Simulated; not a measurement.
C4Ti4

The calculation's input:

```
crystal:
  periodic: [false, false, false]
  atoms:
    - {symbol: Ti, position_ang: [-1.230231, 1.920794, -0.545343]}
    - {symbol: Ti, position_ang: [-0.625496, -0.521348, -1.058422]}
    - {symbol: Ti, position_ang: [-0.413366, -0.317921, 1.595312]}
    - {symbol: Ti, position_ang: [1.725681, -0.152008, -0.255434]}
    - {symbol: C, position_ang: [-0.786823, -1.813719, 0.516226]}
    - {symbol: C, position_ang: [0.575445, -1.569880, 0.299636]}
    - {symbol: C, position_ang: [0.241519, 1.104866, 0.430138]}
    - {symbol: C, position_ang: [0.513251, 1.349216, -0.982123]}
basis:
  gaussian: {orbitals: def2-TZVP, initial_orbitals: start.molden}
hamiltonian: {xc: pbe0, dispersion: d4}
scf: {omitted_lower_state_checks: [starts]}
output: {orbitals: {seedname: orbitals}}
```

Run with:

```sh
dft run in.yaml --threads 4 --pin off --events-out ev --progress --plain --max-ram 6963MiB
```

Geometry: PBE0-D4/def2-SVP.

Method: RKS PBE0-D4/def2-TZVP.

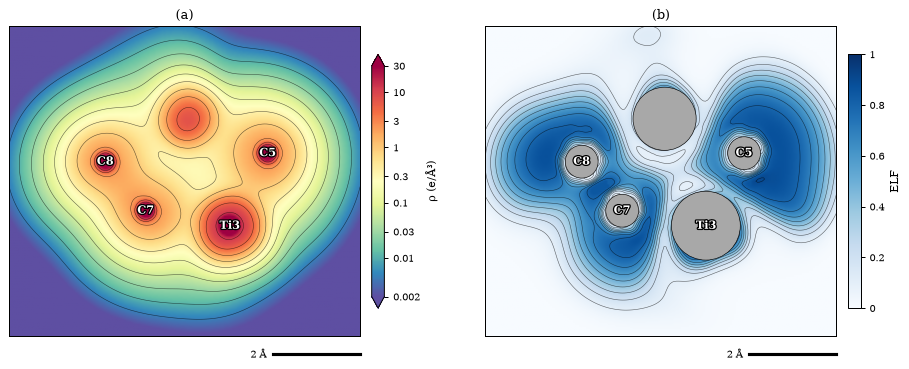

Figure 1. (a) total electron density; (b) electron localisation function on the plane of atoms Ti3, C7 and C8. Grey discs cover the atomic cores in the ELF map.

> Describe what can be read from this map.

The section cuts through Ti and C sites.
C–Ti (1.88 Å): ρ is about 1 e/Å³ halfway; the ELF peaks at about 0.75 in the valence shell of C, 0.6 Å from its nucleus, and is about 0.40 at the midpoint.
C–C (1.46 Å): the density is about 1.7 e/Å³ at the midpoint; the ELF peaks at about 0.85 between the atoms, as expected for a covalent bond.
C–Ti (1.95 Å): ρ is about 0.81 e/Å³ halfway; the ELF peaks at about 0.80 in the valence shell of C, 0.7 Å from its nucleus, and is about 0.30 at the midpoint.

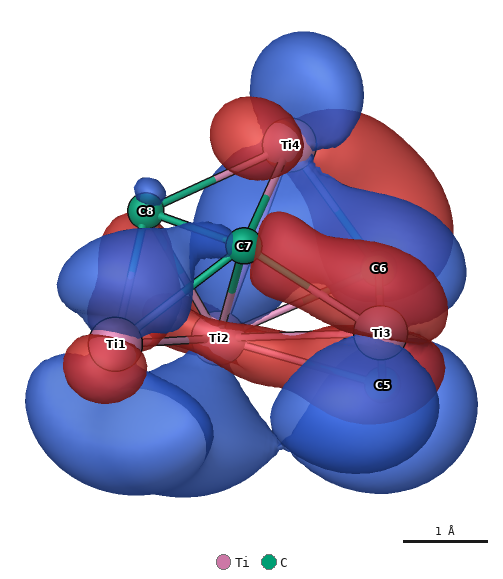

Figure 2. The HOMO−1 at ±0.08 Å⁻³ᐟ² (red and blue are the two phases), seen at a tilt.

> Describe this orbital and give its energy.

By Hirshfeld shares it lies mainly on Ti3 (about 25 %), Ti2 (about 20 %), Ti1 (about 15 %), Ti4 (about 15 %), C5 (about 10 %) and C6 (about 10 %). Its energy is −4.11 eV.

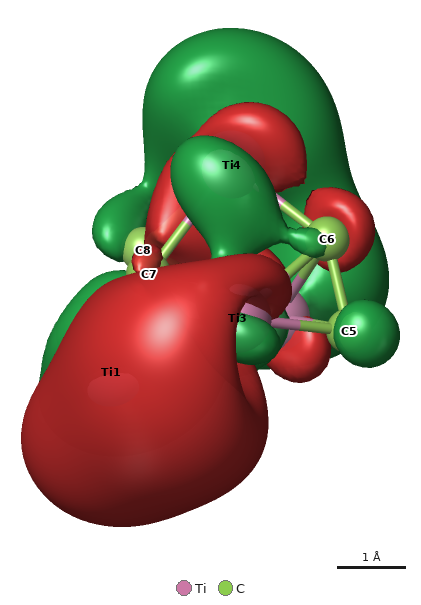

Figure 3. The LUMO at ±0.06 Å⁻³ᐟ² (green and red are the two phases), seen at a tilt.

> What is the character of this orbital?

Its weight (Hirshfeld) is mainly on Ti1 (about 30 %), Ti4 (about 25 %), Ti3 (about 20 %) and Ti2 (about 15 %). Its energy is −1.87 eV.

The PBE0-D4/def2-TZVP single point behind this (8 atoms in its input) took 36 s (wall time) on 4 threads of Arm Neoverse V1. The host was shared, so the time is rough. The program was a development build.
